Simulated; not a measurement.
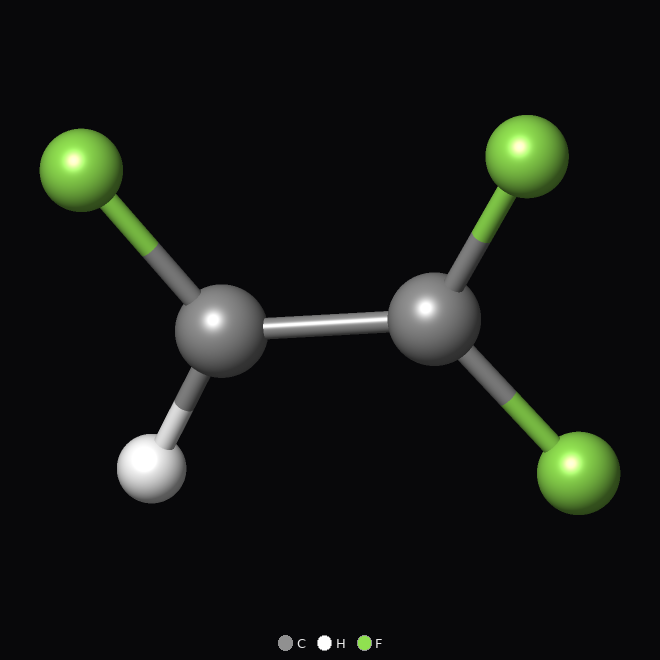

Sticks follow a distance rule. Harmonic vibrations computed with RKS PBE0-D4/def2-TZVP at a stationary point of the same level.

Question: Is this a minimum or a saddle point?

Answer: A minimum: no imaginary frequency, and the lowest mode lies at 234 cm⁻¹.

Question: List the wavenumbers.

Answer: 12 modes: 234, 315, 493, 597, 635, 789, 960, 1202, 1295, 1391, 1858, 3265 cm⁻¹.

Time and hardware: a run of the PBE0-D4/def2-TZVP vibrational analysis behind this (6 atoms in its input) took 43 s on 4 threads of Arm Neoverse V1. The host was shared, and the program was a development build.
